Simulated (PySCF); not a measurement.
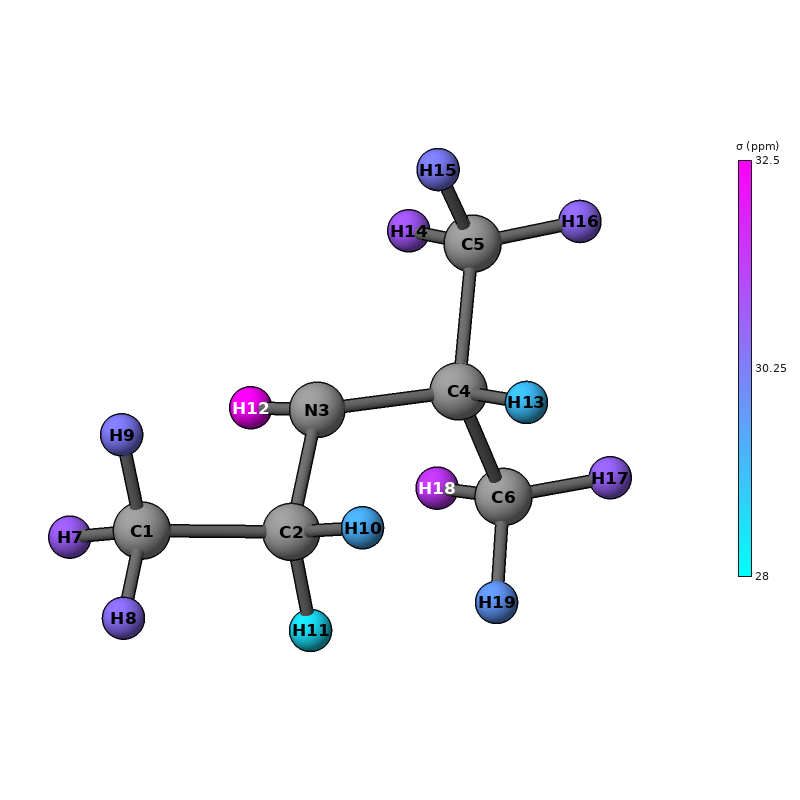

Atoms are coloured by their isotropic NMR shieldings (H only, the others grey). Computed geometry: GFN2-xTB optimisation. No frequency run is at hand to confirm it as a minimum. Method: GIAO PBE0/pcSseg-1 NMR shielding, non-relativistic, gas phase (PySCF 2.14.0).

Q: Which H atom is the most shielded (lowest chemical shift)?

A: H12 (32.49 ppm).

Q: Which H atom is the least shielded (highest chemical shift)?

A: H11 (28.46 ppm).

Q: How wide is the range of H shifts?

A: 4.03 ppm.

Give the isotropic NMR shieldings of the H atoms atom by atom.

```json
{"atom": "H7", "σ (ppm)": "30.80"}
{"atom": "H8", "σ (ppm)": "30.50"}
{"atom": "H9", "σ (ppm)": "30.29"}
{"atom": "H10", "σ (ppm)": "29.35"}
{"atom": "H11", "σ (ppm)": "28.46"}
{"atom": "H12", "σ (ppm)": "32.49"}
{"atom": "H13", "σ (ppm)": "29.09"}
{"atom": "H14", "σ (ppm)": "30.93"}
{"atom": "H15", "σ (ppm)": "30.23"}
{"atom": "H16", "σ (ppm)": "30.60"}
{"atom": "H17", "σ (ppm)": "30.72"}
{"atom": "H18", "σ (ppm)": "31.50"}
{"atom": "H19", "σ (ppm)": "29.76"}
```

The PBE0/pcSseg-1 NMR shielding run behind this (19 atoms in its input) took 19 s on one thread of Arm Neoverse V1, with a peak memory of 0.74 GiB. The host was shared, so the time is rough.
